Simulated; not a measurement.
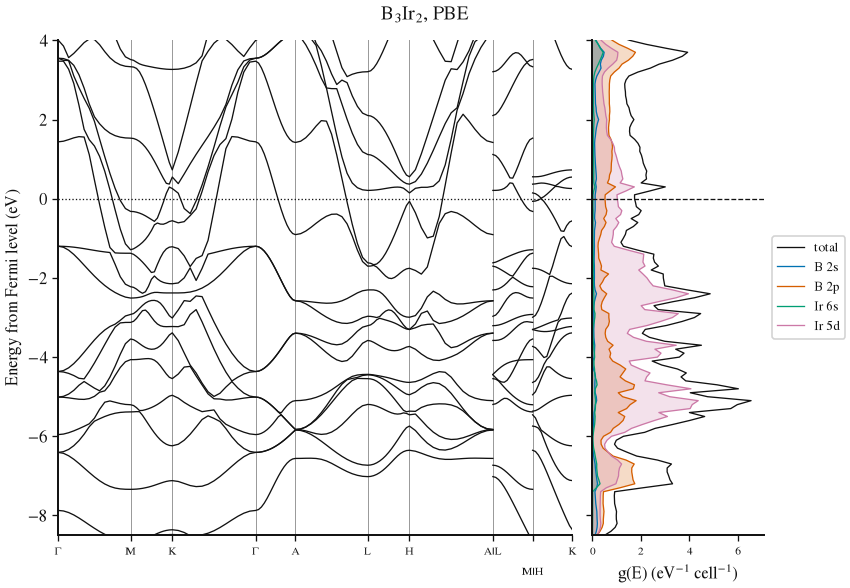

Band structure and density of states of B₃Ir₂, space group P-6m2 (No. 187), 5 atoms in the cell. Level of theory: DFT PBE, scalar-relativistic, plane waves, PAW, no spin polarisation, 12×12×8 k mesh, 420 eV cutoff. Energies are counted from the Fermi level. The partial curves are projected on Löwdin-orthogonalised atomic shells.

A metal: 3 bands cross the Fermi level along this path. At H the nearest levels lie 0.07 eV below and 0.15 eV above the Fermi level. The density of states at the Fermi level is about 1.9 per eV and cell (mean within 0.25 eV), or 0.38 per atom. By projected weight, the states within 0.3 eV of the Fermi level are Ir 5d (60 %) and B 2p (30 %).

The structure is an invented one, so it need not be a known or stable phase. Spin-orbit coupling is left out, which matters for Ir.

The PBE single point behind this (5 atoms in its input) took 50 s of wall time on one thread of Intel Xeon 6975P-C (Granite Rapids), with a peak memory of 0.51 GiB. The host was shared, so the time is rough. The program was a development build.
